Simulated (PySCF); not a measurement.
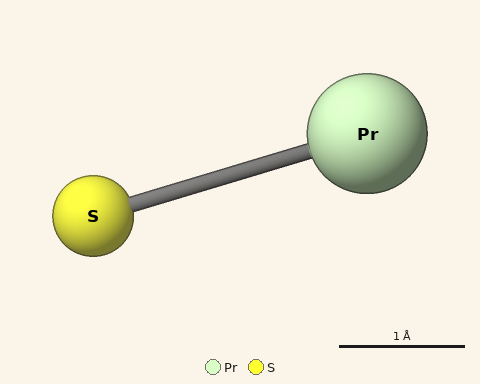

A diatomic species, drawn at its B2PLYP/x2c-SVPall (UKS) bond length. Charge 0, quartet. Singly occupied orbitals: π↑ φ↑ σ↑. Program: PySCF 2.14.0; spin-free X2C-1e, Gaussian nucleus.

Give the equilibrium distance, the harmonic wavenumber and the dissociation energy to ground-configuration atoms with B2PLYP/x2c-SVPall (UKS); HF/x2c-SVPall (UHF); MP2/x2c-SVPall (UHF); SCS-MP2/x2c-SVPall (UHF).

The species is PrS.

| level | r_e (Å) | ω_e (cm⁻¹) | D_e (eV) |
| --- | --- | --- | --- |
| B2PLYP/x2c-SVPall (UKS) | 2.331 | 464 | 5.12 |
| HF/x2c-SVPall (UHF) | 2.360 | 478 | 4.12 |
| MP2/x2c-SVPall (UHF) | 2.313 | 484 | 6.22 |
| SCS-MP2/x2c-SVPall (UHF) | 2.322 | 482 | 5.97 |
